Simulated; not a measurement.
# Y3SbAs4: what a guessed cell relaxes into

The task: take a trial cell of Y3SbAs4 to zero force and stress.

Program: an electronic-structure code. Level of theory: DFT PBE, scalar-relativistic, plane waves, PAW. These are calculated values, not measurements.

1 further run of the same task is left out (it didn't finish).

**1. The system as given**

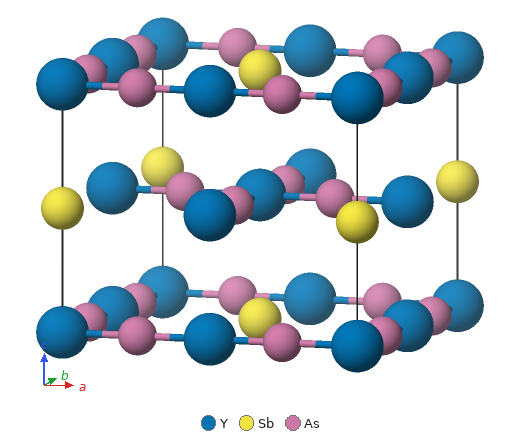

Start, viewed slightly off an axis; yttrium blue, antimony yellow, arsenic pink. Atoms on the faces are drawn again on the opposite ones. The cell drawn here is the conventional one.

Coordinates:

```
CELL_PARAMETERS angstrom
-4.22275 4.22275 3.39650
4.22275 -4.22275 3.39650
4.22275 4.22275 -3.39650
ATOMIC_POSITIONS crystal
Y 0.50000 0.00000 0.50000
Y 0.00000 0.50000 0.50000
Y 0.00000 0.00000 0.00000
Sb 0.50000 0.50000 0.00000
As 0.00000 0.25446 0.25446
As 0.00000 0.74554 0.74554
As 0.25446 0.00000 0.25446
As 0.74554 0.00000 0.74554
```

Recipe of the guess: random cell by space group and Wyckoff sites (I4/mmm, No. 139). Lengths come from tabulated atomic sizes and are only a guess.

**2. A first look at the guess**

Contents of input.yaml:

```yaml
crystal:
  lattice:
    - [-4.22274807, 4.22274807, 3.39650218]
    - [4.22274807, -4.22274807, 3.39650218]
    - [4.22274807, 4.22274807, -3.39650218]
  atoms:
    - { symbol: "Y", position: [0.5, 0.0, 0.5] }
    - { symbol: "Y", position: [0.0, 0.5, 0.5] }
    - { symbol: "Y", position: [0.0, 0.0, 0.0] }
    - { symbol: Sb, position: [0.5, 0.5, 0.0] }
    - { symbol: As, position: [0.0, 0.25446157, 0.25446157] }
    - { symbol: As, position: [0.0, 0.74553843, 0.74553843] }
    - { symbol: As, position: [0.25446157, 0.0, 0.25446157] }
    - { symbol: As, position: [0.74553843, 0.0, 0.74553843] }
basis:
  ecutwfc: 420
kpoints:
  mp_grid: { grid: [4, 4, 4] }
hamiltonian:
  xc: pbe
scf:
  occupations: { method: gaussian, width: 0.1 }
  lower_state_search: "off"
output:
  forces: true
  stress: true
  eigenvalues: true
```

Launch:

```bash
$ dft run input.yaml --threads 1 --pin off --max-ram 2560MiB --backend cpu --events-out ev --progress --plain --runs-dir out
```

Log, shortened:

```text
Warning: RAYON_NUM_THREADS=1 ignored (pool sized by the plan → 1); use --threads N
[...]
Pseudopotentials: kind: paw
Pseudopotential: Y, paw, valence charge 11, recommended cutoff 420 eV (normal), Y.paw
Pseudopotential: Sb, paw, valence charge 15, recommended cutoff 420 eV (normal), Sb.paw
Pseudopotential: As, paw, valence charge 15, recommended cutoff 420 eV (normal), As.paw
Functional definition: PBE
[...]
Crystal: 8 atoms, lattice volume = 242.260 Å³
Basis set: ecut = 420 eV, 4747 PW (Γ), exchange–correlation on 96×96×96 points (8 copies of the dense FFT grid, shifted against one another)
Bands: 65, of which v1, the nominal top of the filled ones, is band 54 counted from 1 (53 counted from 0)
Symmetry: 16 space group operations
[...]
Entropy (-TS):   -0.049743 eV (-6.218 meV/atom)
Fermi energy:    7.352932 eV
[...]
--- Forces (eV/Å), atoms counted from 1 ---
  atom   1  Y      0.00000000     0.00000000     0.00000000
  atom   2  Y      0.00000000     0.00000000    -0.00000000
  atom   3  Y     -0.00000000    -0.00000000     0.00000000
  atom   4  Sb     0.00000000     0.00000000     0.00000000
  atom   5  As    -2.15691954     0.00000000     0.00000000
  atom   6  As     2.15691954     0.00000000     0.00000000
  atom   7  As    -0.00000000    -2.15691954     0.00000000
  atom   8  As    -0.00000000     2.15691954    -0.00000000
[...]
--- Stress (GPa, compression-positive) ---
       57.440761       0.000000       0.000000
        0.000000      57.440761       0.000000
        0.000000       0.000000      -2.970810
  P = ⅓ Tr σ = 37.3036 GPa (373.036 kbar)
--- Band table (eV; the first three rows and the last of 13) ---
[...]
```

It took 5.2 s on 1 thread of AMD EPYC 9R45 (Zen 5), shared host; peak memory 0.64 GiB.

Read-out: pressure 37.3 GPa, largest force 2.16 eV/Å, gap on this mesh none (metal). A guess like this is first relaxed loosely on the coarse mesh.

(Part 1 of 3 ends here.)
